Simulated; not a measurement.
# Cs: properties of a relaxed candidate

Aim: for this structure of Cs, see whether it has a gap, which orbitals make up the states near it and how charge is shared, tighten the relaxation and see how the gap depends on the functional.

Method: DFT PBE, scalar-relativistic, plane waves, PAW, unless a step names another level.

1 further run of the same task is left out (it didn't finish).

**1. Starting point**

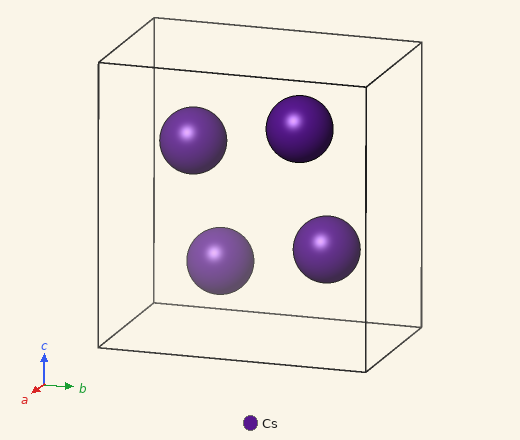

Start, viewed slightly off an axis; caesium purple.

Cell or atoms stand a little off a more symmetric structure (P6_3/mmc at a tolerance of 0.3 Å), so results at this geometry aren't those of that ideal crystal.

As a file:

```xyz
4
Lattice="5.5337 0.0000 0.0000 0.0000 8.9834 0.0000 -0.0437 0.0000 9.4154" Properties=species:S:1:pos:R:3 pbc="T T T"
Cs    5.4511    6.7376    7.8165
Cs    2.7286    2.2459    6.3007
Cs    2.7613    6.7376    3.1147
Cs    0.0388    2.2459    1.5989
```

It is the end of an earlier relaxation with the same method, from a generated guess; it needn't be the stable form of this composition. At a tolerance of 0.05 Å it has space group P2_1/m (No. 11); it has 117.01 Å³/atom, an uncorrected energy of -0.00 eV/atom over the standard state.

**2. Static run: bands, density of states and charges**

Input file input.yaml:

```yaml
crystal:
  lattice:
    - [5.5336570798, 0.0, 0.0]
    - [0.0, 8.9834157263, 0.0]
    - [-0.0437477125, 0.0, 9.4153853924]
  atoms:
    - { symbol: Cs, position: [0.9916505963, 0.75, 0.8301816417] }
    - { symbol: Cs, position: [0.4983884847, 0.25, 0.6691884122] }
    - { symbol: Cs, position: [0.5016115153, 0.75, 0.3308115878] }
    - { symbol: Cs, position: [0.0083494037, 0.25, 0.1698183583] }
basis:
  ecutwfc: 420
kpoints:
  mp_grid: { grid: [8, 6, 6] }
  band_path:
    path:
      - [0.0, 0.0, 0.0]
      - [0.0, 0.5, 0.0]
      - [0.0, 0.5, 0.5]
      - [0.0, 0.0, 0.5]
      - [0.0, 0.0, 0.0]
      - [-0.5, 0.0, 0.5]
      - [-0.5, 0.5, 0.5]
      - [0.0, 0.5, 0.0]
      - [-0.5, 0.5, 0.0]
      - [-0.5, 0.0, 0.0]
      - [0.0, 0.0, 0.0]
    npoints: 14
hamiltonian:
  xc: pbe
scf:
  occupations: { method: gaussian, width: 0.1 }
  n_extra_bands: 10
output:
  forces: true
  stress: true
  eigenvalues: true
  populations: true
  dos: { projected: true, de: 0.02, nscf_kmesh: { grid: [10, 8, 8] } }
  bader: true
```

Run with:

```bash
$ dft run input.yaml --threads 1 --pin off --max-ram 2048MiB --backend cpu --events-out ev --progress --plain --runs-dir out
```

The program printed:

```text
Warning: RAYON_NUM_THREADS=1 ignored (pool sized by the plan → 1); use --threads N
scf.n_extra_bands = 10 over 18 filled bands (N_el = 36.0): the run solves 28 bands
Engine: dft, x86_64-unknown-linux-gnu
Pseudopotentials: kind: paw
Pseudopotential: Cs, paw, valence charge 9, recommended cutoff 420 eV (normal), Cs.paw
Functional definition: PBE
  parameter kappa = 0.804
  parameter beta = 0.06672455060314922
  exchange = pbe_x(kappa = kappa, mu = beta*pi^2/3)
  correlation = pbe_c(beta = beta)
Crystal: 4 atoms, lattice volume = 468.050 Å³
Basis set: ecut = 420 eV, 9157 PW (Γ), exchange–correlation on 80×128×128 points (8 copies of the dense FFT grid, shifted against one another)
Bands: 28, of which v1, the nominal top of the filled ones, is band 18 counted from 1 (17 counted from 0)
Symmetry: 4 space group operations
Space group: P21/m (ITA 11), of the structure as read, at distance tolerance 7.8e-5 Å
k-points: 104 of 288
Non-local potential: Cs, projectors of the file, l = 0: 3, l = 1: 2, l = 2: 2, l = 3: 2
PAW form: soft (Blöchl's): semilocal exchange-correlation on the pseudo side does not see the compensation charge
PAW one-centre angular grid: Cs, 194 points (default); XC on 64 Gauss nodes
Initial density: superposition of atomic densities (neutral atoms: chi_scale 0, normalization atom), corrected by the library's trained network
Initial wavefunctions: pseudopotential atomic-orbital guess
Functional: x = pbe(κ = 0.804, μ = 0.2195149727645171), c = pbe(β = 0.06672455060314922)
SCF iter   1: F=—  HF=-22683.069443 eV  |F-HF|=—  |Δ(HF+E_count)|=         —  Δρ=3.26e-4  dr2=1.16e-3  ethr=1.77e-3  ⟨swp⟩=9.3  Hψ=16891  notcnv=0
preconditioner: auto → Kerker (q_TF=auto, 1.779 Å⁻¹)  [metal: Δε(μ)=0.009 eV  Ē_g=1.832 eV  σ=0.100 eV  W_gap=0.05  n_scr=42 (ndim 8)  ℏωp=3.4 eV  f_vac=0.000  D(μ)=5.18/eV (n_scr^D=22)]
SCF iter   2: F=—  HF=-22683.070535 eV  |F-HF|=—  |Δ(HF+E_count)|=   1.09e-3  Δρ=1.83e-4  dr2=5.17e-4  ethr=3.21e-6  ⟨swp⟩=2.6  Hψ=5745  notcnv=0  defer=2
SCF iter   3: F=—  HF=-22683.070727 eV  |F-HF|=—  |Δ(HF+E_count)|=   1.93e-4  Δρ=8.44e-5  dr2=1.41e-4  ethr=1.44e-6  ⟨swp⟩=2.9  Hψ=4486  notcnv=0  defer=2
SCF iter   4: F=—  HF=-22683.070753 eV  |F-HF|=—  |Δ(HF+E_count)|=   2.52e-5  Δρ=3.00e-5  dr2=1.05e-5  ethr=3.92e-7  ⟨swp⟩=2.1  Hψ=2999  notcnv=0  defer=2
SCF iter   5: F=—  HF=-22683.070825 eV  |F-HF|=—  |Δ(HF+E_count)|=   7.25e-5  Δρ=6.95e-6  dr2=2.91e-7  ethr=2.93e-8  ⟨swp⟩=3.0  Hψ=4539  notcnv=0  defer=2
SCF iter   6: F=-22683.070826 eV  HF=-22683.070826 eV  |F-HF|=1.93e-8  |Δ(HF+E_count)|=   4.29e-7  Δρ=1.74e-6  dr2=4.47e-8  ethr=2.78e-10  ⟨swp⟩=11.7  Hψ=15504  notcnv=0
SCF 1 converged in 6 iterations: F = -22683.070826 eV  dr2 = 4.47e-8
NSCF: frozen V_eff on 141 k-points
NSCF: frozen V_eff on 210 k-points
SCF converged after 6 iterations
Free energy (F): -22683.070826 eV
Harris-Foulkes:  -22683.070826 eV  (|F-HF|=1.93e-8)
Internal energy: -22683.044926 eV  (E = F + TS)
E sigma→0 (E₀):  -22683.057876 eV
Entropy (-TS):   -0.025900 eV (-6.475 meV/atom)
Fermi energy:    2.159606 eV
--- Per-component energies (eV) ---
  E_band       = -371.383017
  E_kinetic    = 562.835594
  E_local      = -1588.014666  (includes V_loc(G=0)·N_el)
  E_nonlocal   = 120.876907
  E_hartree    = 557.110272
  E_xc         = -691.392815
  E_vxc        = -498.012855  (∫ρ·V_xc dr)
  E_paw        = -20267.038215  (= ΣΔE_a)
  E_vpaw       = -83.286996  (= ΣTr[D̂ρ^β])
  E_aug_tail   = -0.000006  (compensation charges beyond the density's cutoff)
  E_ewald      = -1377.421997
  E_smearing   = -0.025900  (= −TS)
  E_closure    = 0.000000  (closes the sum)
  Σ components = -22683.070826   (vs F -22683.070826, Δ=0.00e0)
--- Forces (eV/Å), atoms counted from 1 ---
  atom   1  Cs     0.00531752     0.00000000     0.00208576
  atom   2  Cs     0.00038263     0.00000000     0.00160155
  atom   3  Cs    -0.00038263     0.00000000    -0.00160155
  atom   4  Cs    -0.00531752     0.00000000    -0.00208576
  max |Σ_I F_I| component: 0.00e0 eV/Å
--- Stress (GPa, compression-positive) ---
        0.022449      -0.000000       0.008122
       -0.000000      -0.015836       0.000000
        0.008122       0.000000       0.016949
  P = ⅓ Tr σ = 0.0079 GPa (0.079 kbar)
--- Band table (eV; the first three rows and the last of 104) ---
  k-point 0: bands = ["-21.7020", "-21.6966", "-21.6961", "-21.6943", "-8.5781", "-8.5703", "-8.5498", "-8.5225", "-8.5015", "-8.4788", "-8.4720", "-8.4704", "-8.4665", "-8.4522", "-8.4513", "-8.4502", "0.4942", "2.1226", "2.1563", "2.5239", "2.8940", "2.9334", "3.1197", "3.8282", "4.1934", "4.4070", "4.4715", "4.5468"]
  k-point 1: bands = ["-21.7016", "-21.6968", "-21.6962", "-21.6943", "-8.5753", "-8.5634", "-8.5435", "-8.5283", "-8.4995", "-8.4749", "-8.4735", "-8.4725", "-8.4706", "-8.4575", "-8.4532", "-8.4522", "0.5592", "1.8518", "2.1932", "2.7910", "2.8899", "2.9201", "3.1250", "3.9051", "4.0949", "4.3225", "4.4404", "4.5304"]
  k-point 2: bands = ["-21.7007", "-21.6979", "-21.6958", "-21.6946", "-8.5672", "-8.5444", "-8.5410", "-8.5260", "-8.4946", "-8.4917", "-8.4785", "-8.4765", "-8.4673", "-8.4667", "-8.4568", "-8.4552", "0.7488", "1.4292", "2.3939", "2.8823", "2.8958", "2.9287", "3.2552", "3.9706", "3.9858", "4.1137", "4.3998", "4.5381"]
  k-point 103: bands = ["-21.6958", "-21.6958", "-21.6954", "-21.6954", "-8.5747", "-8.5747", "-8.5728", "-8.5728", "-8.4862", "-8.4862", "-8.4851", "-8.4851", "-8.4816", "-8.4816", "-8.4803", "-8.4803", "2.3200", "2.3200", "2.3217", "2.3217", "3.0380", "3.0380", "3.0643", "3.0643", "3.8042", "3.8042", "3.8202", "3.8202"]
--- Löwdin populations: 4 sites ---
  site symbol       q [e]
     0     Cs      8.9706
     1     Cs      8.9708
     2     Cs      8.9708
     3     Cs      8.9706
  spilling = 0.003255 (of n_electrons = 36.000000)
--- Bader charges: 4 sites ---
  site symbol  charge [e]  shift [e]
     0     Cs      0.0004     0.0000
     1     Cs     -0.0004     0.0000
     2     Cs     -0.0004     0.0000
     3     Cs      0.0004     0.0000
  estimated error of the sums over rays = 1.1e-4 e
```

Wall time 2.6 min (1 thread of Intel Xeon 6975P-C (Granite Rapids), shared host); peak memory 1.9 GiB.

Site by site:

| atom | Löwdin electrons | Bader charge (e) | Bader volume (Å³) |
| --- | --- | --- | --- |
| Cs1 | 8.97 | +0.00 | 117.0 |
| Cs2 | 8.97 | -0.00 | 117.0 |
| Cs3 | 8.97 | -0.00 | 117.0 |
| Cs4 | 8.97 | +0.00 | 117.0 |

bands.tsv at the labelled points (eV, zero at the Fermi level; the bands nearest the Fermi level):

```tsv
point	band 17	band 18	band 19	band 20	band 21	band 22
Γ	-1.67	-0.04	0.00	0.36	0.73	0.77
Z	-1.06	-1.06	0.20	0.20	0.91	0.91
D	-0.57	-0.57	-0.57	-0.57	1.46	1.46
B	-1.11	-1.11	0.52	0.52	0.72	0.72
Γ	-1.67	-0.04	0.00	0.36	0.73	0.77
A	-0.04	-0.01	0.31	0.32	0.78	0.80
E	0.16	0.16	0.16	0.16	0.88	0.88
Z	-1.06	-1.06	0.20	0.20	0.91	0.91
C2	0.17	0.17	0.19	0.19	1.11	1.11
Y2	-0.21	-0.21	0.85	0.85	0.89	0.89
Γ	-1.67	-0.04	0.00	0.36	0.73	0.77
```

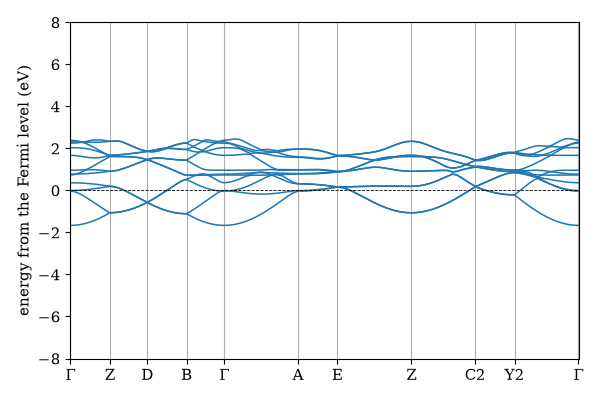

Bands along the path. Deeper bands lie below the window drawn.

States per cell in windows of 1 eV, from dos.tsv and pdos.tsv (zero at the Fermi level):

| from | to | total | Cs 6s |
| --- | --- | --- | --- |
| -8 | -7 | 0.00 | 0.00 |
| -7 | -6 | 0.00 | 0.00 |
| -6 | -5 | 0.00 | 0.00 |
| -5 | -4 | 0.00 | 0.00 |
| -4 | -3 | 0.00 | 0.00 |
| -3 | -2 | 0.00 | 0.00 |
| -2 | -1 | 0.75 | 0.73 |
| -1 | 0 | 3.27 | 3.09 |
| 0 | 1 | 7.25 | 2.92 |

The solved bands begin to run out at 1.4 eV, so nothing above is shown.

A further 32 or so states lie below the table's range.

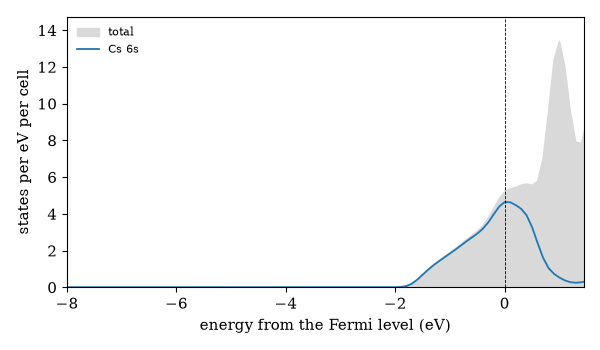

Total and projected density of states, smoothed over about 0.40 eV.

(Continued in part 2 of 2.)
